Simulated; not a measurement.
## Single-point calculation of AlClF$_{2}$

AlClF$_{2}$, multiplicity 3, SMILES [F][Al]([F])[Cl], computed with B3LYP/def2-SVPD, UKS.

The geometry is that of the parent species in another charge or spin state. The geometry comes from this level: PBE0-D4/def2-TZVP.

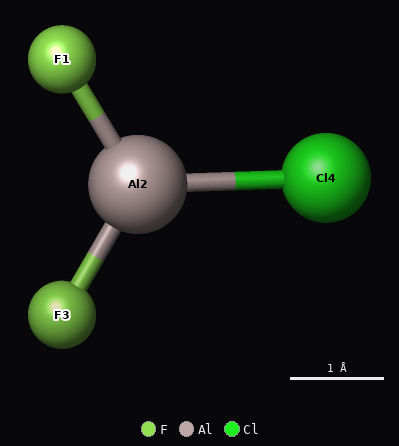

Figure 1. The structure (ball-and-stick view, seen at a tilt; atoms are numbered from 1 in the order of the input). Sticks mark near contacts. Bond lengths as drawn: Al–Cl 2.06 Å and Al–F 1.63 Å.

## The input
```yaml
basis:
  gaussian: {orbitals: def2-SVPD}
crystal:
  periodic: [false, false, false]
  atoms:
    - {symbol: F, position_ang: [0.997200, 0.721760, 1.149640]}
    - {symbol: Al, position_ang: [0.069280, -0.050750, 0.053570]}
    - {symbol: F, position_ang: [0.273490, -1.653820, -0.164660]}
    - {symbol: Cl, position_ang: [-1.339980, 0.982810, -1.038560]}
magnetization: {spin_polarized: true, initial_magnetization: 2}
hamiltonian: {xc: {name: B3LYP}}
accuracy: high
output: {orbitals: {seedname: orbitals}}
```

Run on 1 thread of Arm Neoverse V2, 24 GiB of memory available, shared host.

Run as:
```bash
dft run input.yaml --threads 1 --pin off --max-ram 3480MiB --events-out events.jsonl --progress --plain --runs-dir runs
```

## Output
```
Functional definition: B3LYP
  name "B3LYP"
  parameter a0 = 0.2
  parameter ax = 0.72
  parameter ac = 0.81
  exchange = (1 - a0 - ax)*slater_x + ax*b88_x + a0*exact_x
  correlation = (1 - ac)*vwn_rpa_c + ac*lyp_c
1804 factors; integrals over basis functions are off by at most 3.3e-9 eV
mean field evaluation 1: about -24537.3227 eV, gradient 4.1e1 eV
mean field evaluation 2: about -24496.3858 eV, gradient 1.1e2 eV
mean field evaluation 4: about -24542.0118 eV, gradient 1.5e1 eV
mean field evaluation 8: about -24543.4815 eV, gradient 6.3e-1 eV
mean field evaluation 16: about -24543.4841 eV, gradient 6.4e-4 eV
mean field evaluation 32: about -24543.4841 eV, gradient 9.7e-7 eV
mean field -24543.48413921 eV, -901.9564059450 hartree, gradient 7.2e-8 eV, S^2 2.004046; 6 other end points of the search recorded, 0 dependent functions left out
reference -24543.48417194 eV, -901.9564071477 hartree; 25, 23 occupied and 72, 74 virtual orbitals, 1804 factors
Total energy: -24543.48417194 eV, -901.9564071477 hartree
```

## Results in brief

```csv
quantity,value
outcome,converged
total energy,−901.956407 hartree
basis functions,97
⟨S²⟩,2.004
SCF solution under orbital rotations,stable
HOMO (either spin),−3.66 eV
LUMO (either spin),−9.65 eV
wall time,19 s
peak memory,0.43 GiB
```
